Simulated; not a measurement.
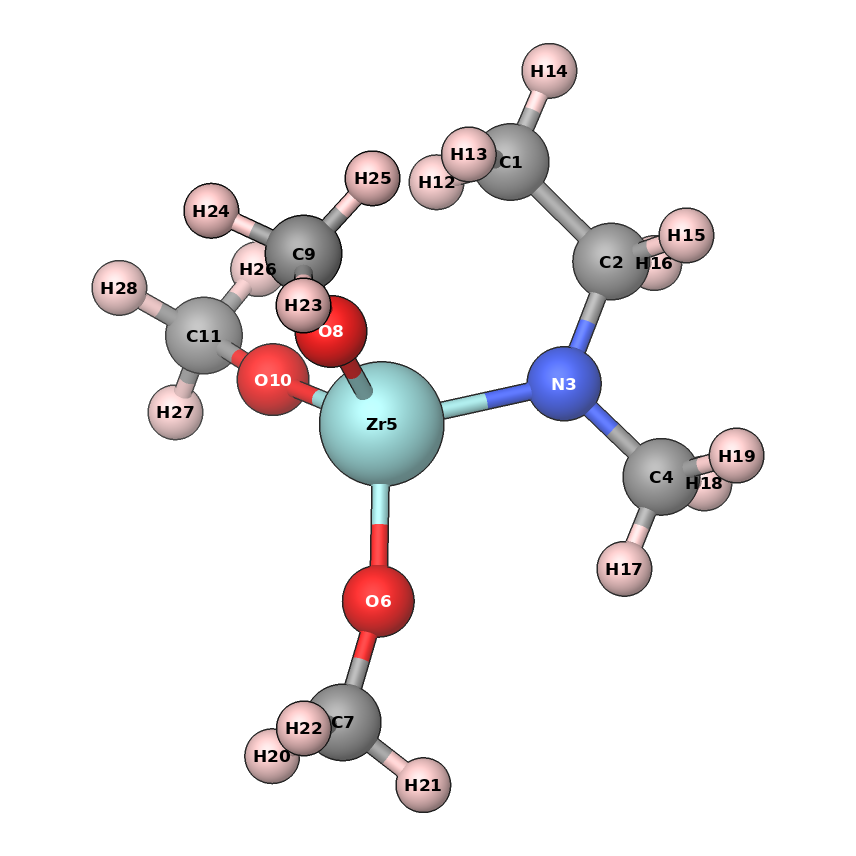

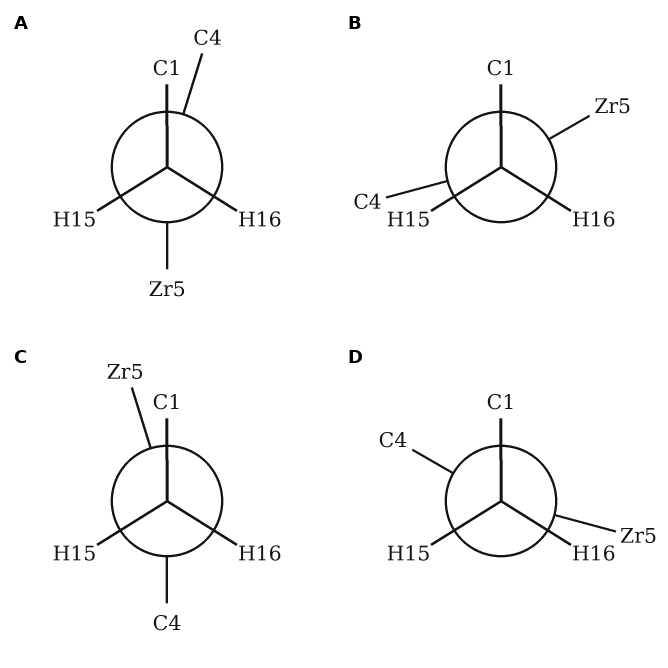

Distant atoms are faded towards the background colour. Bonds that would overlap in a projection are set slightly apart. The species is neutral and a spin singlet. The computed structure is the end point of a PBE0-D4/def2-TZVP optimisation. No frequency run is at hand to confirm it as a minimum.

### Which Newman projection shows the view along C2–N3, with C2 in front?

C. The torsion angle C1–C2–N3–Zr5 is 0°, synperiplanar (eclipsed).

Run time: the PBE0-D4/def2-TZVP relaxation behind this took 65 s (wall time) on one NVIDIA H100 GPU, with 11 threads of AMD EPYC 7R13. Shared host; development build.
